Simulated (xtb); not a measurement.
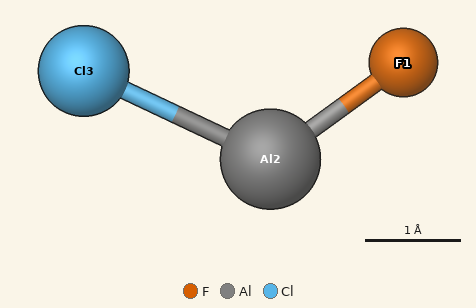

The input geometry (ball-and-stick view, seen on its broad side; atoms are numbered from 1 in the order of the input). Sticks mark near contacts.

## Geometry relaxation, with input and output: AlClF (part 1 of 3)

System: AlClF, multiplicity 2, SMILES [F][Al][Cl].
Method: GFN2-xTB (xtb 6.7.1).

The geometry: force field.

Input file (struc.sdf):
```

     RDKit          3D

  3  2  0  0  0  0  0  0  0  0999 V2000
   -1.0523    1.1557   -0.4588 F   0  0  0  0  0  0  0  0  0  0  0  0
   -0.4324   -0.4625   -0.2839 Al  0  0  0  0  0  2  0  0  0  0  0  0
    1.4737   -0.7580    0.7295 Cl  0  0  0  0  0  0  0  0  0  0  0  0
  2  1  1  0
  3  2  1  0
M  RAD  1   2   2
M  END
$$$$
```

Hardware: 1 thread of AMD EPYC (Zen 5), 16 GiB of memory available, shared host.

Launch command:
```bash
xtb --ohess -u 1 --gfn 2 --json -- struc.sdf > xtb.out
```

The program's output:
```
* xtb version 6.7.1
   ID    Z sym.   atoms
    1    9 F      1
    2   13 Al     2
    3   17 Cl     3

           -------------------------------------------------
          |                Calculation Setup                |
           -------------------------------------------------

          program call               : xtb --ohess -u 1 --gfn 2 --json -- struc.sdf
          coordinate file            : struc.sdf
          omp threads                :                     1

           -------------------------------------------------
          |                 G F N 2 - x T B                 |
           -------------------------------------------------

      * Hamiltonian:
        H0-scaling (s, p, d)           1.850000    2.230000    2.230000
        zeta-weighting                 0.500000
      * Dispersion:
        s8                             2.700000
        a1                             0.520000
        a2                             5.000000
        s9                             5.000000
      * Repulsion:
        kExp                           1.500000    1.000000
        rExp                           1.000000
      * Coulomb:
        alpha                          2.000000
        third order                    shell-resolved
        anisotropic                    true
        a3                             3.000000
        a5                             4.000000
        cn-shift                       1.200000
        cn-exp                         4.000000
        max-rad                        5.000000

          ...................................................
          :                      SETUP                      :
          :.................................................:
          :  # basis functions                  24          :
          :  # atomic orbitals                  22          :
          :  # shells                            8          :
          :  # electrons                        17          :
          :  max. iterations                   250          :
          :  Hamiltonian                  GFN2-xTB          :
          :  restarted?                      false          :
          :  GBSA solvation                  false          :
          :  PC potential                    false          :
          :  electronic temp.          300.0000000     K    :
          :  accuracy                    1.0000000          :
          :  -> integral cutoff          0.2500000E+02      :
          :  -> integral neglect         0.1000000E-07      :
          :  -> SCF convergence          0.1000000E-05 Eh   :
          :  -> wf. convergence          0.1000000E-03 e    :
          :  Broyden damping             0.4000000          :
          :  net charge                          0          :
          :  unpaired electrons                  1          :
          ...................................................

 iter      E             dE          RMSdq      gap      omega  full diag
   1    -10.4446217 -0.104446E+02  0.151E+01    2.53       0.0  T
   2    -10.4550764 -0.104547E-01  0.973E+00    3.02       1.0  T
   3    -10.4551542 -0.777856E-04  0.201E+00    3.84       1.0  T
   4    -10.4575339 -0.237974E-02  0.586E-01    3.68       1.0  T
   5    -10.4576331 -0.991968E-04  0.404E-01    3.62       1.0  T
   6    -10.4576802 -0.471289E-04  0.190E-01    3.61       1.0  T
   7    -10.4576944 -0.141921E-04  0.133E-01    3.60       1.0  T
   8    -10.4577082 -0.137720E-04  0.649E-02    3.59       1.0  T
   9    -10.4577123 -0.405807E-05  0.350E-02    3.60       1.6  T
  10    -10.4577130 -0.719058E-06  0.174E-02    3.60       3.3  T
  11    -10.4577128  0.135020E-06  0.164E-02    3.60       3.5  T
  12    -10.4577128  0.342873E-07  0.169E-02    3.60       3.4  T
  13    -10.4577131 -0.242730E-06  0.429E-03    3.60      13.4  T
  14    -10.4577131 -0.602064E-08  0.285E-03    3.60      20.3  T
  15    -10.4577131 -0.759634E-08  0.202E-04    3.60     285.9  T
  16    -10.4577131 -0.324061E-10  0.169E-05    3.60    3422.1  T

   *** convergence criteria satisfied after 16 iterations ***

         #    Occupation            Energy/Eh            Energy/eV
      -------------------------------------------------------------
         1        2.0000           -1.0579742             -28.7889
       ...           ...                  ...                  ...
         3        2.0000           -0.5195040             -14.1364
         4        2.0000           -0.5044281             -13.7262
         5        2.0000           -0.5043983             -13.7254
         6        2.0000           -0.4749229             -12.9233
         7        2.0000           -0.4532464             -12.3335
         8        2.0000           -0.4511217             -12.2756
         9        1.0000           -0.3662825              -9.9671 (HOMO)
        10                         -0.2340897              -6.3699 (LUMO)
        11                         -0.2002590              -5.4493
        12                         -0.1770777              -4.8185
        13                         -0.1210649              -3.2943
        14                         -0.0756222              -2.0578
       ...                                ...                  ...
        22                          0.7314676              19.9042
      -------------------------------------------------------------
                  HL-Gap            0.1321928 Eh            3.5972 eV
             Fermi-level           -0.3544441 Eh           -9.6449 eV

 SCC (total)                   0 d,  0 h,  0 min,  0.002 sec
 SCC setup                      ...        0 min,  0.000 sec (  2.592%)
 Dispersion                     ...        0 min,  0.000 sec (  0.968%)
 classical contributions        ...        0 min,  0.000 sec (  0.409%)
 integral evaluation            ...        0 min,  0.000 sec ( 14.937%)
 iterations                     ...        0 min,  0.001 sec ( 61.863%)
 molecular gradient             ...        0 min,  0.000 sec ( 17.175%)
 printout                       ...        0 min,  0.000 sec (  1.739%)

         :::::::::::::::::::::::::::::::::::::::::::::::::::::
         ::                     SUMMARY                     ::
         :::::::::::::::::::::::::::::::::::::::::::::::::::::
         :: total energy             -10.447282977666 Eh    ::
         :: gradient norm              0.054696061563 Eh/a0 ::
         :: HOMO-LUMO gap              3.597150407188 eV    ::
         ::.................................................::
         :: SCC energy               -10.457713069674 Eh    ::
         :: -> isotropic ES            0.032891984259 Eh    ::
         :: -> anisotropic ES          0.001886632492 Eh    ::
         :: -> anisotropic XC         -0.002946768403 Eh    ::
         :: -> dispersion             -0.001304012280 Eh    ::
         :: repulsion energy           0.010430092008 Eh    ::
         :: add. restraining           0.000000000000 Eh    ::
         :: total charge              -0.000000000000 e     ::
         :::::::::::::::::::::::::::::::::::::::::::::::::::::

      -----------------------------------------------------------
     |                   =====================                   |
     |                        A N C O P T                        |
     |                   =====================                   |
     |               Approximate Normal Coordinate               |
     |                Rational Function Optimizer                |
      -----------------------------------------------------------
      -----------------------------------------------------------
     |                   =====================                   |
     |                        A N C O P T                        |
     |                   =====================                   |
     |               Approximate Normal Coordinate               |
     |                Rational Function Optimizer                |
      -----------------------------------------------------------

          ...................................................
          :                      SETUP                      :
          :.................................................:
          :   optimization level            normal          :
          :   max. optcycles                   200          :
          :   ANC micro-cycles                  20          :
          :   degrees of freedom                 3          :
          :.................................................:
          :   RF solver                   davidson          :
          :   write xtbopt.log                true          :
          :   linear?                        false          :
          :   energy convergence         0.5000000E-05 Eh   :
          :   grad. convergence          0.1000000E-02 Eh/α :
          :   maxmium RF displ.          1.0000000          :
          :   Hlow (freq-cutoff)         0.1000000E-01      :
          :   Hmax (freq-cutoff)         5.0000000          :
          :   S6 in model hess.         20.0000000          :
          ...................................................

generating ANC from exact Hessian ...
Using Lindh-Hessian (1995)
 Shifting diagonal of input Hessian by    0.0000000000000000
 Lowest  eigenvalues of input Hessian
    0.000000    0.000000    0.000000    0.000000    0.000000    0.000000
    0.011123    0.167986    0.994603
 Highest eigenvalues
    0.000000    0.000000    0.000000    0.011123    0.167986    0.994603

........................................................................
.............................. CYCLE    1 ..............................
........................................................................

 iter      E             dE          RMSdq      gap      omega  full diag
   1    -10.4577131 -0.104577E+02  0.128E-06    3.60       0.0  T
   2    -10.4577131  0.000000E+00  0.419E-07    3.60  100000.0  T
   3    -10.4577131  0.710543E-14  0.262E-07    3.60  100000.0  T
     SCC iter.                  ...        0 min,  0.000 sec
     gradient                   ...        0 min,  0.000 sec
 * total energy  :   -10.4472830 Eh     change       -0.9592327E-13 Eh
   gradient norm :     0.0546961 Eh/α   predicted     0.0000000E+00 (-100.00%)
   displ. norm   :     0.3173321 α      lambda       -0.1292415E-01
   maximum displ.:     0.2468439 α      in ANC's #2, #1, #3, ...

........................................................................
.............................. CYCLE    2 ..............................
........................................................................

 iter      E             dE          RMSdq      gap      omega  full diag
   1    -10.4725413 -0.104725E+02  0.265E+00    3.44       0.0  T
   2    -10.4737231 -0.118174E-02  0.180E+00    3.53       1.0  T
   3    -10.4737887 -0.656812E-04  0.139E+00    3.55       1.0  T
   4    -10.4737613  0.274700E-04  0.411E-01    3.59       1.0  T
   5    -10.4738160 -0.546867E-04  0.131E-01    3.58       1.0  T
   6    -10.4738191 -0.311462E-05  0.465E-02    3.57       1.2  T
   7    -10.4738205 -0.140491E-05  0.239E-02    3.57       2.4  T
   8    -10.4738211 -0.576282E-06  0.726E-03    3.57       7.9  T
   9    -10.4738211 -0.463312E-07  0.258E-03    3.57      22.4  T
  10    -10.4738211 -0.122943E-08  0.146E-03    3.57      39.7  T
  11    -10.4738211 -0.600835E-09  0.567E-04    3.57     101.8  T
  12    -10.4738211 -0.313124E-09  0.145E-04    3.57     397.5  T
     SCC iter.                  ...        0 min,  0.001 sec
     gradient                   ...        0 min,  0.000 sec
 * total energy  :   -10.4534101 Eh     change       -0.6127083E-02 Eh
   gradient norm :     0.0355563 Eh/α   predicted    -0.7112802E-02 (  16.09%)
   displ. norm   :     0.0521612 α      lambda       -0.1540750E-02
   maximum displ.:     0.0395798 α      in ANC's #2, #3, #1, ...

........................................................................
.............................. CYCLE    3 ..............................
........................................................................

 iter      E             dE          RMSdq      gap      omega  full diag
   1    -10.4733353 -0.104733E+02  0.371E-01    3.60       0.0  T
   2    -10.4733923 -0.569396E-04  0.195E-01    3.58       1.0  T
   3    -10.4734030 -0.107060E-04  0.780E-02    3.58       1.0  T
   4    -10.4734041 -0.116666E-05  0.878E-02    3.57       1.0  T
   5    -10.4734050 -0.823584E-06  0.421E-02    3.57       1.4  T
   6    -10.4734054 -0.392650E-06  0.110E-02    3.57       5.2  T
   7    -10.4734055 -0.904968E-07  0.716E-03    3.57       8.1  T
   8    -10.4734055 -0.377686E-07  0.347E-03    3.57      16.6  T
   9    -10.4734055 -0.351678E-08  0.328E-04    3.57     176.0  T
  10    -10.4734055 -0.126317E-10  0.158E-04    3.57     364.3  T
     SCC iter.                  ...        0 min,  0.001 sec
     gradient                   ...        0 min,  0.000 sec
 * total energy  :   -10.4544077 Eh     change       -0.9976101E-03 Eh
   gradient norm :     0.0190928 Eh/α   predicted    -0.7724693E-03 ( -22.57%)
   displ. norm   :     0.0925572 α      lambda       -0.1053296E-02
   maximum displ.:     0.0756060 α      in ANC's #1, #3, #2, ...

........................................................................
.............................. CYCLE    4 ..............................
........................................................................

 iter      E             dE          RMSdq      gap      omega  full diag
   1    -10.4775059 -0.104775E+02  0.741E-01    3.55       0.0  T
   2    -10.4775790 -0.730714E-04  0.526E-01    3.59       1.0  T
   3    -10.4775882 -0.919111E-05  0.359E-01    3.60       1.0  T
   4    -10.4775880  0.147457E-06  0.135E-01    3.60       1.0  T
   5    -10.4775900 -0.191422E-05  0.204E-02    3.60       2.8  T
   6    -10.4775900 -0.633063E-07  0.469E-03    3.60      12.3  T
   7    -10.4775900 -0.867915E-08  0.256E-03    3.60      22.6  T
   8    -10.4775900 -0.498316E-08  0.139E-03    3.60      41.6  T
   9    -10.4775900 -0.153606E-08  0.753E-04    3.60      76.6  T
  10    -10.4775900 -0.672902E-10  0.954E-05    3.60     605.4  T
     SCC iter.                  ...        0 min,  0.001 sec
     gradient                   ...        0 min,  0.000 sec
 * total energy  :   -10.4548023 Eh     change       -0.3946086E-03 Eh
   gradient norm :     0.0044365 Eh/α   predicted    -0.5311602E-03 (  34.60%)
   displ. norm   :     0.1040843 α      lambda       -0.1999139E-03
   maximum displ.:     0.1040336 α      in ANC's #1, #3, #2, ...

........................................................................
.............................. CYCLE    5 ..............................
........................................................................

 iter      E             dE          RMSdq      gap      omega  full diag
   1    -10.4765281 -0.104765E+02  0.847E-01    3.61       0.0  T
   2    -10.4765576 -0.295330E-04  0.635E-01    3.58       1.0  T
   3    -10.4765588 -0.113380E-05  0.141E-01    3.56       1.0  T
   4    -10.4765605 -0.170976E-05  0.274E-02    3.56       2.1  T
   5    -10.4765608 -0.276859E-06  0.129E-02    3.57       4.5  T
   6    -10.4765608 -0.409742E-07  0.104E-02    3.57       5.5  T
   7    -10.4765608 -0.386255E-07  0.544E-03    3.57      10.6  T
   8    -10.4765608 -0.184378E-07  0.378E-03    3.57      15.3  T
   9    -10.4765609 -0.801914E-08  0.106E-03    3.57      54.2  T
  10    -10.4765609 -0.157922E-09  0.391E-04    3.57     147.6  T
  11    -10.4765609 -0.154650E-10  0.624E-05    3.57     925.9  T
     SCC iter.                  ...        0 min,  0.001 sec
     gradient                   ...        0 min,  0.000 sec
 * total energy  :   -10.4549126 Eh     change       -0.1103670E-03 Eh
   gradient norm :     0.0016947 Eh/α   predicted    -0.1010417E-03 (  -8.45%)
   displ. norm   :     0.0311305 α      lambda       -0.1334829E-04
   maximum displ.:     0.0298122 α      in ANC's #1, #2, #3, ...

........................................................................
.............................. CYCLE    6 ..............................
........................................................................

 iter      E             dE          RMSdq      gap      omega  full diag
   1    -10.4768125 -0.104768E+02  0.255E-01    3.56       0.0  T
   2    -10.4768163 -0.378835E-05  0.191E-01    3.56       1.0  T
   3    -10.4768164 -0.140295E-06  0.100E-01    3.56       1.0  T
   4    -10.4768165 -0.469571E-07  0.101E-02    3.56       5.7  T
   5    -10.4768165 -0.278245E-07  0.406E-03    3.56      14.2  T
   6    -10.4768165 -0.667146E-08  0.271E-03    3.56      21.3  T
   7    -10.4768165 -0.361420E-08  0.135E-03    3.56      42.7  T
   8    -10.4768165 -0.127826E-08  0.110E-03    3.56      52.6  T
   9    -10.4768165 -0.373658E-09  0.291E-04    3.56     198.5  T
  10    -10.4768165 -0.161062E-10  0.109E-04    3.56     528.2  T
     SCC iter.                  ...        0 min,  0.001 sec
     gradient                   ...        0 min,  0.000 sec
 * total energy  :   -10.4549216 Eh     change       -0.8998966E-05 Eh
   gradient norm :     0.0002612 Eh/α   predicted    -0.6676458E-05 ( -25.81%)
   displ. norm   :     0.0049720 α      lambda       -0.2877145E-06
   maximum displ.:     0.0049420 α      in ANC's #1, #3, #2, ...

........................................................................
.............................. CYCLE    7 ..............................
........................................................................
```

Cost: the xtb run behind this (3 atoms in its input) took 0.04 s of wall time on one thread of AMD EPYC 9R45 (Zen 5). The machine was shared with other jobs.
